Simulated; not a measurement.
# Run report: C₂H₄CuNO (charge +1), single-point calculation

- system: C₂H₄CuNO, charge +1, multiplicity 3
- method: UKS PBE0-DH/def2-TZVPP

The geometry comes from this level: PBE0-D4/def2-TZVP.

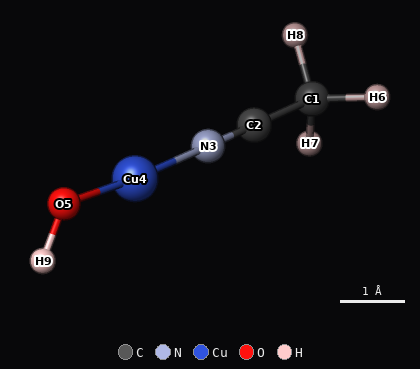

The structure as given in the input (ball-and-stick view, seen at a tilt; atoms are numbered from 1 in the order of the input). Sticks mark near contacts.

## Input
```yaml
crystal:
  periodic: [false, false, false]
  atoms:
    - {symbol: C, position_ang: [0.418493, -2.028919, 0.840774]}
    - {symbol: C, position_ang: [0.186634, -0.718238, 0.282874]}
    - {symbol: N, position_ang: [0.003075, 0.323404, -0.161134]}
    - {symbol: Cu, position_ang: [-0.280624, 1.969399, -0.867713]}
    - {symbol: O, position_ang: [-0.450847, 3.580771, -1.605538]}
    - {symbol: H, position_ang: [1.067063, -1.951860, 1.715162]}
    - {symbol: H, position_ang: [-0.530431, -2.477722, 1.139395]}
    - {symbol: H, position_ang: [0.896724, -2.669153, 0.097462]}
    - {symbol: H, position_ang: [-1.310097, 3.972327, -1.441281]}
basis:
  gaussian: {orbitals: def2-TZVPP}
total_charge: 1
magnetization: {spin_polarized: true, initial_magnetization: 2}
hamiltonian: {xc: {name: PBE0-DH}}
accuracy: high
scf: {lower_state_search: off}
```

Launch command:
```bash
dft run in.yaml --threads 4 --pin off --events-out ev --progress --plain --max-ram 10444MiB
```

## What the program printed
```
Error: a molecule whose nuclei and cores have a total charge of 60 cannot have a net charge of 1 together with 2 unpaired electrons
```

## Outcome

- outcome: refused by the program
- hardware: 4 threads of Arm Neoverse V2, 23 GiB of memory available, shared host

## Diagnosis

A setting was made wrong on purpose: the charge and multiplicity don't fit the number of electrons. The program refused the input: “a molecule whose nuclei and cores have a total charge of 60 cannot have a net charge of 1 together with 2 unpaired electrons”

Timing: the run behind this (9 atoms in its input) lasted 0.05 s of wall time on 4 threads of Arm Neoverse V2. The machine was shared with other jobs. The program was a development build.
